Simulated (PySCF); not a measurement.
# C₃H₁₄Si₃: a tour of settings

Aim: see how C₃H₁₄Si₃ (`CCC([SiH3])([SiH3])[SiH3]`) answers to the choice of functional, basis, grid and SCF options, and what happens with inputs that are wrong on purpose.

The runs use PySCF 2.14.0, with density-fitted response routines of our own; the level of theory stands in each step. All values are computed, except where a source is named. Atoms count from 0, in the outputs and in this text.

### 1 The starting structure

20 atoms, charge 0, multiplicity 1; geometry from: GFN2-xTB.

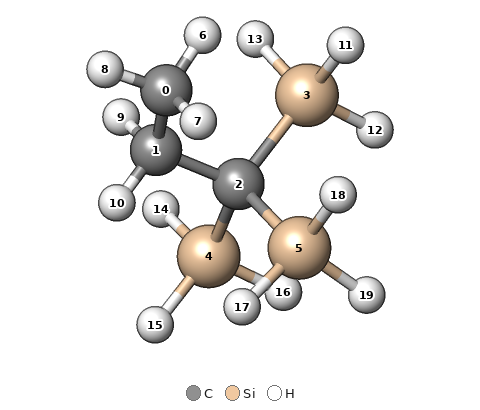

The starting geometry (carbon grey, silicon light orange, hydrogen white), atoms numbered.

### 2 Ultraviolet spectrum: PBE0/def2-SVPD

Job settings and geometry (Å):

```
{"job": {"kind": "uv", "xc": "PBE0", "basis": "def2-SVPD", "nstates": 25, "ntriplets": 5, "tda": true}, "charge": 0, "multiplicity": 1}
C     -2.170929    -0.053225    -0.521548
C     -0.800659    -0.673636    -0.763819
C      0.350620    -0.044014     0.038064
Si     0.578791     1.798054    -0.409376
Si     1.943097    -0.989377    -0.441394
Si     0.070609    -0.235232     1.917009
H     -2.169505     1.000842    -0.789040
H     -2.457135    -0.146175     0.523470
H     -2.922268    -0.558061    -1.127114
H     -0.576089    -0.599753    -1.833469
H     -0.861822    -1.741294    -0.526569
H     -0.486861     2.643251     0.140282
H      1.851528     2.287380     0.123631
H      0.576192     1.947086    -1.869233
H      2.174057    -0.872020    -1.885272
H      1.789936    -2.413088    -0.122960
H      3.103714    -0.460354     0.274116
H     -0.315626    -1.619785     2.211839
H     -0.984419     0.652450     2.417792
H      1.301620     0.087629     2.640556
```

Method: TDA PBE0/def2-SVPD, vertical, gas phase, core orbitals frozen in the response.

Command:

```bash
> OMP_NUM_THREADS=1 python probes_run.py task.json out
```

This one command runs all jobs of the session in turn.

The program printed:

```text
coarse grid: 16816 points
cycle   1  E = -990.1734982261  dE =  4.576e-02  |g| = 3.562e-01  |ddm| = 6.281e+00
cycle   2  E = -990.1506920338  dE =  2.281e-02  |g| = 4.517e-01  |ddm| = 1.637e+00
cycle   3  E = -990.2065299054  dE = -5.584e-02  |g| = 6.605e-02  |ddm| = 8.956e-01
cycle   4  E = -990.2076307528  dE = -1.101e-03  |g| = 2.645e-02  |ddm| = 1.945e-01
cycle   5  E = -990.2078117608  dE = -1.810e-04  |g| = 4.862e-03  |ddm| = 5.527e-02
cycle   6  E = -990.2078178759  dE = -6.115e-06  |g| = 1.184e-03  |ddm| = 1.612e-02
final grid: 144616 points
cycle   7  E = -990.3333010212  dE = -3.247e-05  |g| = 6.965e-03  |ddm| = 1.809e-01
cycle   8  E = -990.3332892431  dE =  1.178e-05  |g| = 9.519e-03  |ddm| = 2.746e-02
cycle   9  E = -990.3333139486  dE = -2.471e-05  |g| = 8.992e-04  |ddm| = 1.621e-02
cycle  10  E = -990.3333141644  dE = -2.158e-07  |g| = 2.047e-04  |ddm| = 2.138e-03
cycle  11  E = -990.3333141748  dE = -1.042e-08  |g| = 5.146e-05  |ddm| = 7.110e-04
cycle  12  E = -990.3333141756  dE = -8.513e-10  |g| = 1.399e-05  |ddm| = 2.323e-04
converged SCF energy = -990.3333141756

Static polarisability (au): isotropic 117.490, principal 112.823 117.784 121.864

Singlet excitations
state   eV       nm        f      main configurations
  1   7.2174    171.8   0.03579   H->L 0.98
  2   7.2478    171.1   0.02812   H-1->L 0.98
  3   7.4937    165.5   0.00691   H->L+1 0.78, H->L+2 0.19
  4   7.5537    164.1   0.00001   H-1->L+1 0.70, H-1->L+2 0.14, H->L+3 0.12
  5   7.6913    161.2   0.00878   H-1->L+3 0.84, H->L+4 0.10
  6   7.7193    160.6   0.00695   H->L+3 0.78, H-1->L+1 0.14
  7   7.8025    158.9   0.09626   H->L+2 0.78, H->L+1 0.18
  8   7.8299    158.3   0.08688   H-1->L+2 0.44, H-1->L+4 0.41, H-1->L+1 0.10
  9   7.8801    157.3   0.09581   H-1->L+4 0.52, H-1->L+2 0.37
 10   7.9090    156.8   0.05728   H->L+4 0.81
 11   8.2217    150.8   0.00082   H->L+6 0.32, H-3->L 0.31, H-1->L+7 0.14
 12   8.2940    149.5   0.00017   H-2->L 0.89
 13   8.3434    148.6   0.07314   H->L+5 0.73, H-1->L+6 0.11
 14   8.3582    148.3   0.05363   H-1->L+5 0.56, H->L+6 0.26
 15   8.3763    148.0   0.00344   H-3->L 0.48, H->L+6 0.32, H-1->L+5 0.13
 16   8.3885    147.8   0.01477   H->L+7 0.55, H-1->L+6 0.30
 17   8.4272    147.1   0.03833   H-1->L+7 0.73, H-1->L+5 0.11, H-3->L 0.10
 18   8.4521    146.7   0.00693   H-4->L 0.86
 19   8.5586    144.9   0.00173   H-5->L 0.81
 20   8.5704    144.7   0.00024   H-2->L+1 0.70, H-2->L+2 0.12
 21   8.6076    144.0   0.00051   H-2->L+3 0.32, H->L+8 0.22, H-3->L+1 0.18
 22   8.6764    142.9   0.01350   H-1->L+8 0.43, H-1->L+6 0.28, H->L+7 0.11
 23   8.6894    142.7   0.02397   H->L+8 0.39, H-6->L 0.20, H-2->L+3 0.18
 24   8.7180    142.2   0.00434   H-6->L 0.60, H->L+8 0.23
 25   8.8006    140.9   0.00227   H-1->L+8 0.37, H-2->L+2 0.20, H-1->L+6 0.14

Triplet excitations (Tamm-Dancoff, eV): 6.8109 6.8324 7.2016 7.2100 7.2625
```

It took 47 s on 1 thread of Arm Neoverse V2, shared host; peak memory 0.99 GiB.

Frontier orbitals and where they lie:

```tsv
orbital	eV	atoms
HOMO−3	-9.37	Si3 18 %, Si5 18 %, H11 13 %
HOMO−2	-9.26	C2 21 %, C1 17 %, Si3 8 %
HOMO−1	-8.25	C2 32 %, Si5 14 %, Si3 13 %
HOMO	-8.21	C2 31 %, Si4 16 %, C1 8 %
LUMO	0.15	Si4 16 %, Si5 13 %, Si3 13 %
LUMO+1	0.51	Si3 17 %, Si5 17 %, Si4 9 %
LUMO+2	0.57	Si5 21 %, Si3 20 %, H17 9 %
```

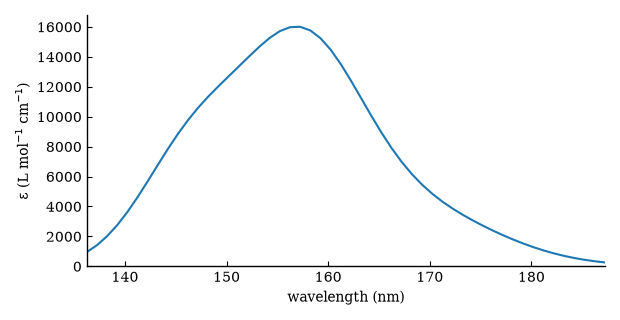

Absorption spectrum: each of the 25 states is a Gaussian band of 0.4 eV half-width at 1/e. Beyond the last state computed it falls off for lack of states.

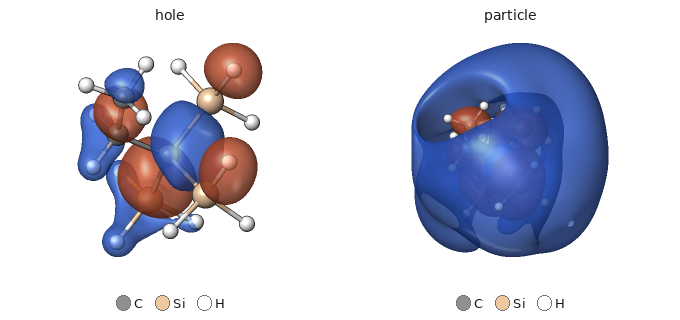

Leading natural transition orbitals of singlet state 7: the electron leaves the hole (left) for the particle orbital (right).

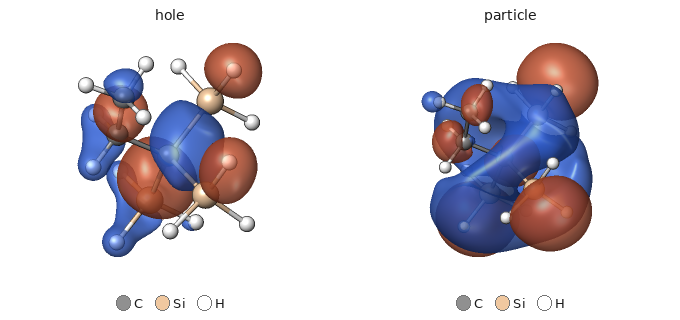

Leading natural transition orbitals of singlet state 1: the electron leaves the hole (left) for the particle orbital (right).

Further results of this job:

```tsv
property	computed
dipole moment (D)	0.93
polarisability (Å³)	17.41
HOMO–LUMO gap (eV)	8.37
−ε(HOMO) (eV)	8.21
```

Orbitals, density, ELF and potential are computed afterwards from the orbital file.

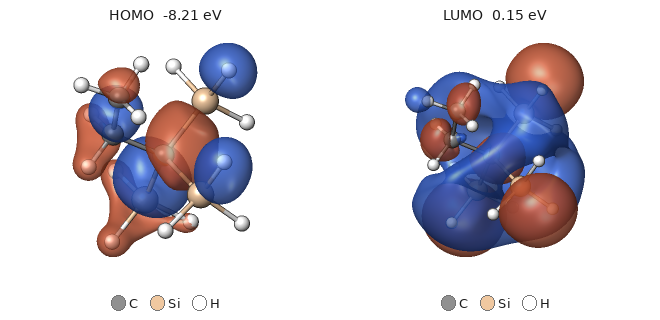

Frontier orbitals at PBE0/def2-SVPD; each surface holds 70 % of the orbital's density, blue and red mark the sign.

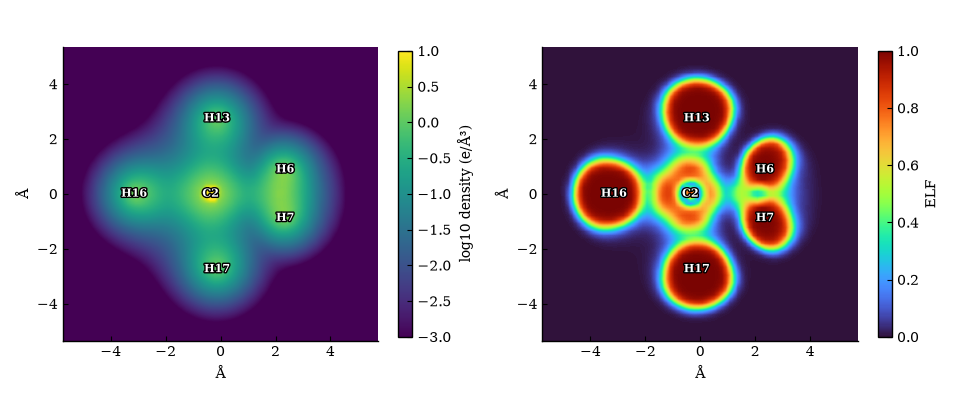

Density (left) and ELF (right) in a plane through or near 6 of the atoms.

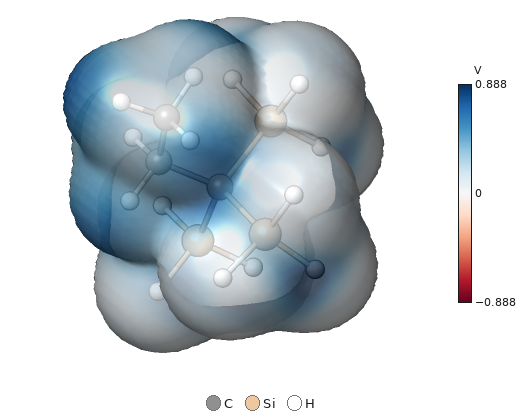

Electrostatic potential on the surface of density 0.002 e/bohr³; red is low, blue high. It runs from -0.02 to 0.89 V.

(Continued in part 2 of 3.)
